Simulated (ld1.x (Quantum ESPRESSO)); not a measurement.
# Run report: Mn, pseudopotential generation

Manganese (Mn, Z = 25), core [Ar], reference valence 3d5 4s1 4p0 (an ion of charge +1), valence charge 7. Level asked for: ultrasoft potential, LDA (PZ), fully relativistic, made with ld1.x (Quantum ESPRESSO) 7.5.

## Input file
```
 &input
   title='Mn', zed=25., rel=2, dft='PZ', iswitch=3,
   config='[Ar] 3d5 4s1 4p0', rel_dist='average',
   nld=5, rlderiv=3.55, eminld=-3.0, emaxld=5.0, deld=0.02
 /
 &inputp
   pseudotype=3, tm=.true., lloc=-2, rcloc=2.40,
   nlcc=.false.,
   file_pseudopw='Mn.UPF', file_wfcaegen='ae.wfc', file_wfcncgen='nc.wfc', file_beta='beta', file_chi='chi', file_wfcusgen='us.wfc'
 /
6
4S  1  0   1.00   0.00  0.75  0.95  0.0
4S  1  0   0.00   4.35  0.75  0.95  0.0
4P  2  1   0.00   0.00  2.85  3.25  0.0
4P  2  1   0.00   3.80  2.85  3.25  0.0
3D  3  2   5.00   0.00  1.40  1.65  0.0
3D  3  2   0.00  -0.80  1.40  1.65  0.0
 &test
   configts(1)='3d5 4s1 4p0'
 /
```

Launched with:
```bash
ld1.x < Mn.in > Mn.out
```

## Output
```
     Program LD1 v.7.5
     --------------------------- All-electron run ----------------------------

     Mn
     dirac relativistic calculation

     atomic number is 25.00
     dft =PZ   lsd =0 sic =0 latt =0  beta=0.20 tr2=1.0E-14
     Exchange-correlation= PZ
                           (   1   1   0   0   0   0   0)
     mesh =1187 r(mesh) = 100.09544 a.u. xmin = -7.00 dx = 0.01250
     1 Ry =  13.60569312 eV, c = 137.03599908

     n l j   nl                  e(Ry)          e(Ha)          e(eV)
     Spin orbit split results
     1 0 0.5 1S 1( 2.00)      -471.9858      -235.9929     -6421.6933
     2 0 0.5 2S 1( 2.00)       -55.1390       -27.5695      -750.2045
     2 1 0.5 2P 1( 2.00)       -47.3883       -23.6941      -644.7500
     2 1 1.5 2P 1( 4.00)       -46.6235       -23.3118      -634.3452
     3 0 0.5 3S 1( 2.00)        -6.8860        -3.4430       -93.6884
     3 1 0.5 3P 1( 2.00)        -4.6776        -2.3388       -63.6415
     3 1 1.5 3P 1( 4.00)        -4.5836        -2.2918       -62.3624
     3 2 1.5 3D 1( 2.00)        -1.1235        -0.5617       -15.2856
     3 2 2.5 3D 1( 3.00)        -1.1146        -0.5573       -15.1645
     4 0 0.5 4S 1( 1.00)        -0.8945        -0.4472       -12.1697
     4 1 0.5 4P 1( 0.00)        -0.5473        -0.2737        -7.4466
     4 1 1.5 4P 1( 0.00)        -0.5416        -0.2708        -7.3691
     Averaged results
     1 0     1S 1( 2.00)      -471.9858      -235.9929     -6421.6933
     2 0     2S 1( 2.00)       -55.1390       -27.5695      -750.2045
     2 1     2P 1( 6.00)       -46.8784       -23.4392      -637.8135
     3 0     3S 1( 2.00)        -6.8860        -3.4430       -93.6884
     3 1     3P 1( 6.00)        -4.6149        -2.3074       -62.7888
     3 2     3D 1( 5.00)        -1.1181        -0.5591       -15.2129
     4 0     4S 1( 1.00)        -0.8945        -0.4472       -12.1697
     4 1     4P 1( 0.00)        -0.5435        -0.2718        -7.3949

     final scf error:  7.7E-15 reached in  26 iterations

     Etot =   -2311.679958 Ry,   -1155.839979 Ha,  -31452.008104 eV

     Ekin =    2340.203283 Ry,    1170.101642 Ha,   31840.087717 eV
     Encl =   -5513.065192 Ry,   -2756.532596 Ha,  -75009.073173 eV
     Eh   =     960.301564 Ry,     480.150782 Ha,   13065.568386 eV
     Exc  =     -99.119613 Ry,     -49.559806 Ha,   -1348.591034 eV

     normalization and overlap integrals

     s(1S/1S) =  1.000000  <r> =   0.0610  <r2> =    0.0050  r(max) =   0.0400
     s(2S/2S) =  1.000000  <r> =   0.2799  <r2> =    0.0926  r(max) =   0.2331
     s(2P/2P) =  1.000000  <r> =   0.2454  <r2> =    0.0742  r(max) =   0.1861
     s(2P/2P) =  1.000000  <r> =   0.2484  <r2> =    0.0759  r(max) =   0.1885
     s(3S/3S) =  1.000000  <r> =   0.8535  <r2> =    0.8419  r(max) =   0.7361
     s(3P/3P) =  1.000000  <r> =   0.8994  <r2> =    0.9555  r(max) =   0.7454
     s(3P/3P) =  1.000000  <r> =   0.9086  <r2> =    0.9752  r(max) =   0.7547
     s(3D/3D) =  1.000000  <r> =   1.1839  <r2> =    1.8514  r(max) =   0.7547
     s(3D/3D) =  1.000000  <r> =   1.1895  <r2> =    1.8694  r(max) =   0.7547
     s(4S/4S) =  1.000000  <r> =   2.7820  <r2> =    8.8377  r(max) =   2.3540
     s(4P/4P) =  1.000000  <r> =   3.4540  <r2> =   13.7154  r(max) =   2.9114
     s(4P/4P) =  1.000000  <r> =   3.4815  <r2> =   13.9292  r(max) =   2.9114

     ------------------------ End of All-electron run ------------------------

     --------------------- Generating US pseudopotential ---------------------

      Generating local potential from pseudized AE potential:
      Matching radius rcloc =   2.4000
      Enforcing V''(0)=0 (lloc=-2)

      Local pseudo, rcloc= 2.414 Estimated cut-off energy=     5.29 Ry

     Fully relativistic calculation: |psi|^2

     Wfc 4S LC norm =  0.99996279 SC norm =  0.00003619 missing  0.00000102

     Wfc 4P LC norm =  0.99997548 SC norm =  0.00002432 missing  0.00000020

     Wfc 4P LC norm =  0.99997579 SC norm =  0.00002175 missing  0.00000246

     Wfc 3D LC norm =  0.99983149 SC norm =  0.00016850 missing  0.00000001

     Wfc 3D LC norm =  0.99983265 SC norm =  0.00016725 missing  0.00000010

      Wfc   4S  rcut= 0.745  Using Troullier-Martins method
      Wfc-us  4S rcutus= 0.957  Estimated cut-off energy=    72.32 Ry

      Wfc   4S  rcut= 0.745  Using Troullier-Martins method
      Wfc-us  4S rcutus= 0.957  Estimated cut-off energy=    93.12 Ry

      Wfc   4P  rcut= 2.875  Using Troullier-Martins method
      Wfc-us  4P rcutus= 3.258  Estimated cut-off energy=     7.21 Ry

      Wfc   4P  rcut= 2.875  Using Troullier-Martins method
      Wfc-us  4P rcutus= 3.258  Estimated cut-off energy=     7.20 Ry

      Wfc   4P  rcut= 2.875  Using Troullier-Martins method
      Wfc-us  4P rcutus= 3.258  Estimated cut-off energy=     8.87 Ry

      Wfc   4P  rcut= 2.875  Using Troullier-Martins method
      Wfc-us  4P rcutus= 3.258  Estimated cut-off energy=     8.82 Ry

      Wfc   3D  rcut= 1.393  Using Troullier-Martins method
      Wfc-us  3D rcutus= 1.659  Estimated cut-off energy=    42.22 Ry

      Wfc   3D  rcut= 1.393  Using Troullier-Martins method
      Wfc-us  3D rcutus= 1.659  Estimated cut-off energy=    42.20 Ry

      Wfc   3D  rcut= 1.393  Using Troullier-Martins method
      Wfc-us  3D rcutus= 1.659  Estimated cut-off energy=    45.10 Ry

      Wfc   3D  rcut= 1.393  Using Troullier-Martins method
      Wfc-us  3D rcutus= 1.659  Estimated cut-off energy=    44.95 Ry

       Warning: n=1, l=0 expected 0 nodes, found 1
       Setting wfc to zero for this iteration
       (This warning will only be printed once per wavefunction)

       Zero norm: self consistency problem; state:  3 (l=  0, j=0.5)

     ------------------- End of pseudopotential generation -------------------

     --------------------------- All-electron run ----------------------------

     Mn
     dirac relativistic calculation

     atomic number is 25.00
     dft =PZ   lsd =0 sic =0 latt =0  beta=0.20 tr2=1.0E-14
     Exchange-correlation= PZ
                           (   1   1   0   0   0   0   0)
     mesh =1187 r(mesh) = 100.09544 a.u. xmin = -7.00 dx = 0.01250
     1 Ry =  13.60569312 eV, c = 137.03599908

     n l j   nl                  e(Ry)          e(Ha)          e(eV)
     Spin orbit split results
     1 0 0.5 1S 1( 2.00)      -471.9858      -235.9929     -6421.6933
     2 0 0.5 2S 1( 2.00)       -55.1390       -27.5695      -750.2045
     2 1 0.5 2P 1( 2.00)       -47.3883       -23.6941      -644.7500
     2 1 1.5 2P 1( 4.00)       -46.6235       -23.3118      -634.3452
     3 0 0.5 3S 1( 2.00)        -6.8860        -3.4430       -93.6884
     3 1 0.5 3P 1( 2.00)        -4.6776        -2.3388       -63.6415
     3 1 1.5 3P 1( 4.00)        -4.5836        -2.2918       -62.3624
     3 2 1.5 3D 1( 2.00)        -1.1235        -0.5617       -15.2856
     3 2 2.5 3D 1( 3.00)        -1.1146        -0.5573       -15.1645
     4 0 0.5 4S 1( 1.00)        -0.8945        -0.4472       -12.1697
     4 1 0.5 4P 1( 0.00)        -0.5473        -0.2737        -7.4466
     4 1 1.5 4P 1( 0.00)        -0.5416        -0.2708        -7.3691
     Averaged results
     1 0     1S 1( 2.00)      -471.9858      -235.9929     -6421.6933
     2 0     2S 1( 2.00)       -55.1390       -27.5695      -750.2045
     2 1     2P 1( 6.00)       -46.8784       -23.4392      -637.8135
     3 0     3S 1( 2.00)        -6.8860        -3.4430       -93.6884
     3 1     3P 1( 6.00)        -4.6149        -2.3074       -62.7888
     3 2     3D 1( 5.00)        -1.1181        -0.5591       -15.2129
     4 0     4S 1( 1.00)        -0.8945        -0.4472       -12.1697
     4 1     4P 1( 0.00)        -0.5435        -0.2718        -7.3949

     final scf error:  7.7E-15 reached in  26 iterations

     Etot =   -2311.679958 Ry,   -1155.839979 Ha,  -31452.008104 eV

     Ekin =    2340.203283 Ry,    1170.101642 Ha,   31840.087717 eV
     Encl =   -5513.065192 Ry,   -2756.532596 Ha,  -75009.073173 eV
     Eh   =     960.301564 Ry,     480.150782 Ha,   13065.568386 eV
     Exc  =     -99.119613 Ry,     -49.559806 Ha,   -1348.591034 eV

     normalization and overlap integrals

     s(1S/1S) =  1.000000  <r> =   0.0610  <r2> =    0.0050  r(max) =   0.0400
     s(2S/2S) =  1.000000  <r> =   0.2799  <r2> =    0.0926  r(max) =   0.2331
     s(2P/2P) =  1.000000  <r> =   0.2454  <r2> =    0.0742  r(max) =   0.1861
     s(2P/2P) =  1.000000  <r> =   0.2484  <r2> =    0.0759  r(max) =   0.1885
     s(3S/3S) =  1.000000  <r> =   0.8535  <r2> =    0.8419  r(max) =   0.7361
     s(3P/3P) =  1.000000  <r> =   0.8994  <r2> =    0.9555  r(max) =   0.7454
     s(3P/3P) =  1.000000  <r> =   0.9086  <r2> =    0.9752  r(max) =   0.7547
     s(3D/3D) =  1.000000  <r> =   1.1839  <r2> =    1.8514  r(max) =   0.7547
     s(3D/3D) =  1.000000  <r> =   1.1895  <r2> =    1.8694  r(max) =   0.7547
     s(4S/4S) =  1.000000  <r> =   2.7820  <r2> =    8.8377  r(max) =   2.3540
     s(4P/4P) =  1.000000  <r> =   3.4540  <r2> =   13.7154  r(max) =   2.9114
     s(4P/4P) =  1.000000  <r> =   3.4815  <r2> =   13.9292  r(max) =   2.9114

     ------------------------ End of All-electron run ------------------------

     Computing logarithmic derivative in   3.53387
       Zero norm: self consistency problem; state:  3 (l=  0, j=0.5)

       Warning: n=3, l=2 expected 0 nodes, found 1
       Setting wfc to zero for this iteration
       (This warning will only be printed once per wavefunction)

       Zero norm: self consistency problem; state:  3 (l=  0, j=0.5)
       Zero norm: self consistency problem; state:  3 (l=  0, j=0.5)
       Zero norm: self consistency problem; state:  1 (l=  2, j=1.5)
       Zero norm: self consistency problem; state:  2 (l=  2, j=2.5)
       Zero norm: self consistency problem; state:  3 (l=  0, j=0.5)
       Zero norm: self consistency problem; state:  3 (l=  0, j=0.5)
       Zero norm: self consistency problem; state:  3 (l=  0, j=0.5)
       Zero norm: self consistency problem; state:  3 (l=  0, j=0.5)
       Zero norm: self consistency problem; state:  1 (l=  2, j=1.5)
       Zero norm: self consistency problem; state:  2 (l=  2, j=2.5)
       Zero norm: self consistency problem; state:  3 (l=  0, j=0.5)
       Zero norm: self consistency problem; state:  3 (l=  0, j=0.5)
       Zero norm: self consistency problem; state:  3 (l=  0, j=0.5)
       Zero norm: self consistency problem; state:  3 (l=  0, j=0.5)
       Zero norm: self consistency problem; state:  1 (l=  2, j=1.5)
       Zero norm: self consistency problem; state:  2 (l=  2, j=2.5)
       Zero norm: self consistency problem; state:  3 (l=  0, j=0.5)
       Zero norm: self consistency problem; state:  3 (l=  0, j=0.5)
       Zero norm: self consistency problem; state:  3 (l=  0, j=0.5)
       Zero norm: self consistency problem; state:  1 (l=  2, j=1.5)
       Zero norm: self consistency problem; state:  2 (l=  2, j=2.5)
       Zero norm: self consistency problem; state:  3 (l=  0, j=0.5)
       Zero norm: self consistency problem; state:  3 (l=  0, j=0.5)
       Zero norm: self consistency problem; state:  3 (l=  0, j=0.5)
       Zero norm: self consistency problem; state:  3 (l=  0, j=0.5)
       Zero norm: self consistency problem; state:  1 (l=  2, j=1.5)
       Zero norm: self consistency problem; state:  2 (l=  2, j=2.5)
       Zero norm: self consistency problem; state:  3 (l=  0, j=0.5)
       Zero norm: self consistency problem; state:  3 (l=  0, j=0.5)
       Zero norm: self consistency problem; state:  3 (l=  0, j=0.5)
       Zero norm: self consistency problem; state:  3 (l=  0, j=0.5)
       Zero norm: self consistency problem; state:  1 (l=  2, j=1.5)
       Zero norm: self consistency problem; state:  2 (l=  2, j=2.5)
       Zero norm: self consistency problem; state:  3 (l=  0, j=0.5)
       Zero norm: self consistency problem; state:  3 (l=  0, j=0.5)
       Zero norm: self consistency problem; state:  3 (l=  0, j=0.5)
       Zero norm: self consistency problem; state:  3 (l=  0, j=0.5)
       Zero norm: self consistency problem; state:  1 (l=  2, j=1.5)
       Zero norm: self consistency problem; state:  2 (l=  2, j=2.5)
       Zero norm: self consistency problem; state:  3 (l=  0, j=0.5)
       Zero norm: self consistency problem; state:  3 (l=  0, j=0.5)
       Zero norm: self consistency problem; state:  1 (l=  2, j=1.5)
       Zero norm: self consistency problem; state:  2 (l=  2, j=2.5)
       Zero norm: self consistency problem; state:  3 (l=  0, j=0.5)
       Zero norm: self consistency problem; state:  1 (l=  2, j=1.5)
       Zero norm: self consistency problem; state:  2 (l=  2, j=2.5)
       Zero norm: self consistency problem; state:  3 (l=  0, j=0.5)
       Zero norm: self consistency problem; state:  1 (l=  2, j=1.5)
       Zero norm: self consistency problem; state:  2 (l=  2, j=2.5)
       Zero norm: self consistency problem; state:  3 (l=  0, j=0.5)
       Zero norm: self consistency problem; state:  1 (l=  2, j=1.5)
       Zero norm: self consistency problem; state:  2 (l=  2, j=2.5)
       Zero norm: self consistency problem; state:  3 (l=  0, j=0.5)
       Zero norm: self consistency problem; state:  1 (l=  2, j=1.5)
       Zero norm: self consistency problem; state:  2 (l=  2, j=2.5)
       Zero norm: self consistency problem; state:  3 (l=  0, j=0.5)
       Zero norm: self consistency problem; state:  1 (l=  2, j=1.5)
       Zero norm: self consistency problem; state:  2 (l=  2, j=2.5)
       Zero norm: self consistency problem; state:  3 (l=  0, j=0.5)
       Zero norm: self consistency problem; state:  1 (l=  2, j=1.5)
       Zero norm: self consistency problem; state:  2 (l=  2, j=2.5)
       Zero norm: self consistency problem; state:  3 (l=  0, j=0.5)
       Zero norm: self consistency problem; state:  1 (l=  2, j=1.5)
       Zero norm: self consistency problem; state:  2 (l=  2, j=2.5)
       Zero norm: self consistency problem; state:  3 (l=  0, j=0.5)
       Zero norm: self consistency problem; state:  1 (l=  2, j=1.5)
       Zero norm: self consistency problem; state:  2 (l=  2, j=2.5)
       Zero norm: self consistency problem; state:  3 (l=  0, j=0.5)
       Zero norm: self consistency problem; state:  1 (l=  2, j=1.5)
       Zero norm: self consistency problem; state:  2 (l=  2, j=2.5)
       Zero norm: self consistency problem; state:  3 (l=  0, j=0.5)
       Zero norm: self consistency problem; state:  1 (l=  2, j=1.5)
       Zero norm: self consistency problem; state:  2 (l=  2, j=2.5)
       Zero norm: self consistency problem; state:  3 (l=  0, j=0.5)
       Zero norm: self consistency problem; state:  1 (l=  2, j=1.5)
       Zero norm: self consistency problem; state:  2 (l=  2, j=2.5)
       Zero norm: self consistency problem; state:  3 (l=  0, j=0.5)
       Zero norm: self consistency problem; state:  1 (l=  2, j=1.5)
       Zero norm: self consistency problem; state:  2 (l=  2, j=2.5)
       Zero norm: self consistency problem; state:  3 (l=  0, j=0.5)
       Zero norm: self consistency problem; state:  1 (l=  2, j=1.5)
       Zero norm: self consistency problem; state:  2 (l=  2, j=2.5)
       Zero norm: self consistency problem; state:  3 (l=  0, j=0.5)
       Zero norm: self consistency problem; state:  1 (l=  2, j=1.5)
       Zero norm: self consistency problem; state:  2 (l=  2, j=2.5)
       Zero norm: self consistency problem; state:  3 (l=  0, j=0.5)
       Zero norm: self consistency problem; state:  1 (l=  2, j=1.5)
       Zero norm: self consistency problem; state:  2 (l=  2, j=2.5)
       Zero norm: self consistency problem; state:  3 (l=  0, j=0.5)
       Zero norm: self consistency problem; state:  1 (l=  2, j=1.5)
       Zero norm: self consistency problem; state:  2 (l=  2, j=2.5)
       Zero norm: self consistency problem; state:  3 (l=  0, j=0.5)
       Zero norm: self consistency problem; state:  1 (l=  2, j=1.5)
       Zero norm: self consistency problem; state:  2 (l=  2, j=2.5)
       Zero norm: self consistency problem; state:  3 (l=  0, j=0.5)

 %%%%%%%%%%%%%%%%%%%%%%%%%%%%%%%%%%%%%%%%%%%%%%%%%%%%%%%%%%%%%%%%%%%%%%%%%%%%%%
     Error in routine run_pseudo (1):
     Errors in PS-KS equation
 %%%%%%%%%%%%%%%%%%%%%%%%%%%%%%%%%%%%%%%%%%%%%%%%%%%%%%%%%%%%%%%%%%%%%%%%%%%%%%

     stopping ...
```

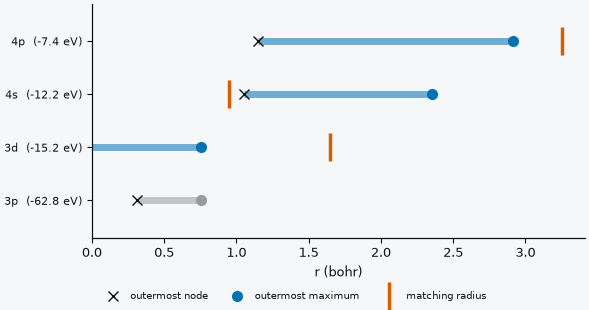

Fig. 1: Outer shells of the all-electron reference atom: each bar runs from the outermost node (or the nucleus) to the outermost maximum of u(r); the tick is the radius chosen for the pseudo-wave. Shells without a tick have no pseudo-wave of their own. Levels, nodes and maxima are from ld1.x, scalar-relativistic.

- Radii against the shells: 3d: 1.65 bohr, outside the maximum; 4s: 0.95 bohr, inside the outermost node; 4p: 3.25 bohr, outside the maximum.

## Outcome

```tsv
quantity	value
outcome	ended with an error
hardware	1 CPU thread, shared host
wall time	1.1 s
```

## What went wrong

The generator stopped with the message “run_pseudo: Errors in PS-KS equation”. In words: the pseudo-atom solver did not find the valence states with the expected number of nodes, which is the usual sign of a ghost state. The 4s radius (0.750 bohr) lies inside the outermost all-electron node (1.052 bohr).
